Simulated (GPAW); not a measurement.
# Zn chain with one S atom in line: current against bias, fitted and tested on a withheld row

System: Zn chain with one S atom in line, 12 Zn and 1 S in the cell. Cell as run: a = 9.000, b = 9.000, c = 33.033 Å, angles 90.0, 90.0, 90.0°, 13 atoms. From the study “A Zn chain with one S atom in line: converging a transmission”.

Method: GPAW LCAO, PAW setups; Landauer transmission from Green's functions with principal layers (ASE), zero bias; GPAW LCAO, PAW setups; Landauer transmission from Green's functions with principal layers (ASE), zero bias (GPAW 26.7.0). Settings shared by all rows: DZP basis, PBE, grid spacing 0.2 Å, smearing width 0.1 eV, energies (-2, 2, 0.05) eV, broadening 0.0001 eV, 1×1×3 SCF mesh, 11 k-points along the leads, period 10.4 Å, temperature 500 K. The geometry was built from estimated bond lengths and not relaxed, so the numbers describe this model structure. The currents use the zero-bias T(E) throughout, which holds only while the bias is small against the distance to the nearest feature. Within about eight thermal energies of the Fermi level ln T(E) bends sharply from one computed energy to the next, or the lead's channel count changes, so the thermal averages, above all the thermopower, rest on an interpolation that may be rough.

Current through one cell, from the zero-bias transmission. not self-consistent under bias; the bias window is split evenly.

Computed values, one withheld:

| bias (V) | current (μA) |
| --- | --- |
| 0.1 | 2.61 |
| 0.2 | 5.10 |
| 0.5 | 11.40 |
| 1 | ? |
| 1.5 | 32.54 |
| 2 | 57.38 |

Q: Fit the rows given and predict the current at bias = 1 V.

**Law.** With a transmission fixed at zero bias and a window split evenly, the current is odd in the bias: the first term is the conductance and the next ones follow the change of the transmission across the window. In symbols, I = c1 V + c3 V³ + c5 V⁵, with current in μA.

**Fit.** Least squares on 5 rows gives c1 = 24.0912, c3 = -3.9239 and c5 = 1.2685.

| bias (V) | computed | fit | computed − fit |
| --- | --- | --- | --- |
| 0.1 | 2.61 | 2.405 | 0.205 |
| 0.2 | 5.10 | 4.787 | 0.313 |
| 0.5 | 11.40 | 11.595 | -0.195 |
| 1.5 | 32.54 | 32.526 | 0.014 |
| 2 | 57.38 | 57.383 | -0.003 |

In this fit the linear term is a conductance of 0.311 G₀ (G₀ = 77.48 μS).

**Prediction.** At bias = 1 V the law predicts 21.436 μA. The computed value is 21.13 μA, 0.306 below the prediction (1.4 % of it). The row lies between fitted rows, so this is an interpolation. The miss is 1.6 times the rms residual of the fit, 0.189.

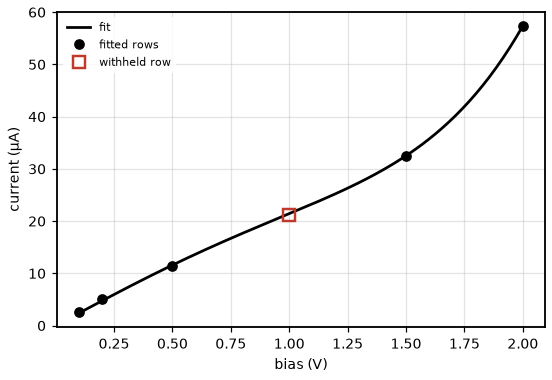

The rows, the fitted law and the withheld row.

Cost of the run (GPAW, transmission, PBE, LCAO, Zn12S, 13 atoms, k-mesh 1×1×3, basis dzp, transverse mesh 1×1): 52 s of wall time on 2 threads of Intel Xeon 6975P-C (Granite Rapids), shared host.

[Hosts, paths, dates, database ids (printed as entryN), source tags and the programs' standing remarks are cut or masked in the printed files.]
